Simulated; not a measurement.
# Single-point calculation of WCl₄F₂ (charge +1)

The run: single-point calculation of WCl₄F₂, charge +1, multiplicity 3. Method and program: UKS B2PLYP/x2c-TZVPPall.

The geometry comes from this level: PBE0-D4/def2-TZVP.

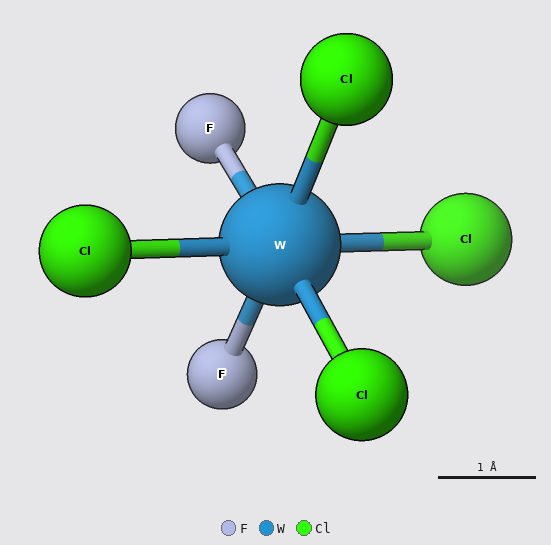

Fig. 1: The structure (ball-and-stick view, seen at a tilt). Sticks mark near contacts.

Input
```yaml
crystal:
  periodic: [false, false, false]
  atoms:
    - {symbol: F, position_ang: [-1.305024, 0.101341, -1.348311]}
    - {symbol: W, position_ang: [-0.030926, -0.011625, -0.008691]}
    - {symbol: F, position_ang: [-1.426013, -0.252071, 1.185707]}
    - {symbol: Cl, position_ang: [0.004662, -2.269767, -0.321917]}
    - {symbol: Cl, position_ang: [1.608995, 0.289501, -1.547720]}
    - {symbol: Cl, position_ang: [-0.244194, 2.238031, 0.294871]}
    - {symbol: Cl, position_ang: [1.453900, -0.163509, 1.700361]}
basis:
  gaussian: {orbitals: x2c-TZVPPall, fitting: {mean_field: cc-pVTZ-jkfit}}
total_charge: 1
magnetization: {spin_polarized: true, initial_magnetization: 2}
hamiltonian: {xc: {name: B2PLYP}}
output: {forces: true}
```

Hardware: 4 threads of Intel Xeon @ 2.50GHz, 31 GiB of memory available, shared host.

Launch command:
```bash
dft run in.yaml --threads 4 --pin off --events-out ev --progress --plain --max-ram 11315MiB
```

Log
```
Error: a molecule whose nuclei and cores have a total charge of 160 cannot have a net charge of 1 together with 2 unpaired electrons
```

Outcome

| quantity | value |
| --- | --- |
| outcome | refused by the program |

A setting was made wrong on purpose: the charge and multiplicity don't fit the number of electrons. The program refused the input: “a molecule whose nuclei and cores have a total charge of 160 cannot have a net charge of 1 together with 2 unpaired electrons”

Run time: the run behind this (7 atoms in its input) lasted 0.05 s of wall time on 4 threads of Intel Xeon Platinum 8259CL. The machine was shared, and the program was a development build.
